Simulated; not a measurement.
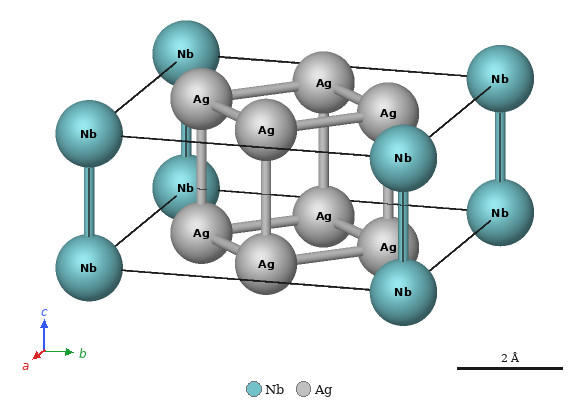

We look at a ball-and-stick model of the crystal slightly off an axis. The wireframe shows the conventional unit cell. Cell: a = 6.30 Å, b = 6.30 Å, c = 2.65 Å, α = 90.00°, β = 90.00°, γ = 90.00°.

The cell started as a random cell made by a generator, so it need not be a real form of the compound. Earlier steps of the study may have refined or changed the cell and positions. It was run through an electronic-structure code as a DFT input.

### State composition, symmetry and coordination.

The formula is NbAg4. It is primitive tetragonal, space group P4/mmm (No. 123). The cell comprises 1 formula unit: 1 Nb, 4 Ag. The Nb atoms are each bonded to two Nb in a linear arrangement at about 2.7 Å. The neighbours of Ag are five Ag at about 2.6 to 2.7 Å.

Level of theory and settings: unnamed code, DFT PBE, scalar-relativistic, plane waves, PAW, plane-wave cutoff 420 eV, 6×6×14 k-points, Gaussian smearing of 0.1 eV, no spin polarisation.

### Metal or not?

A metal: bands cross the Fermi level.

### How are the electrons shared out in a Bader analysis?

Nb +0.47 e; Ag -0.12 e.

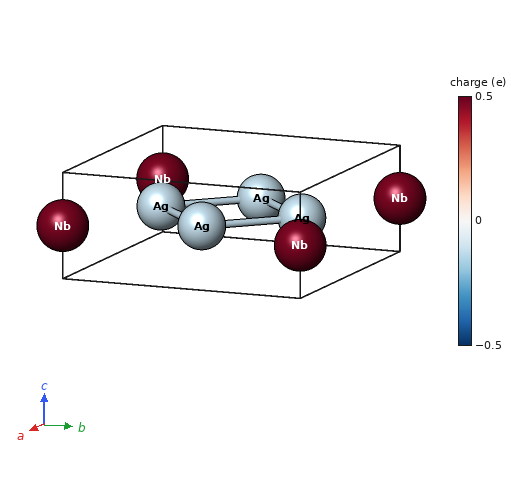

The atoms coloured by those charges. The run's cell of 5 atoms is drawn, so axes and origin can differ from the first picture.

### Is this the optimised geometry for these settings?

Yes. All forces vanish to within 0.01 eV/Å. The pressure is 0.0 GPa, close to zero.

Run time: the PBE single point behind this (5 atoms in its input) took 93 s (wall time) on one thread of Arm Neoverse V2, with a peak memory of 0.73 GiB. The command was `dft run input.yaml --threads 1 --pin off --max-ram 2560MiB --backend cpu --events-out ev --progress --plain --runs-dir out`. The host was shared, and the program was a development build.
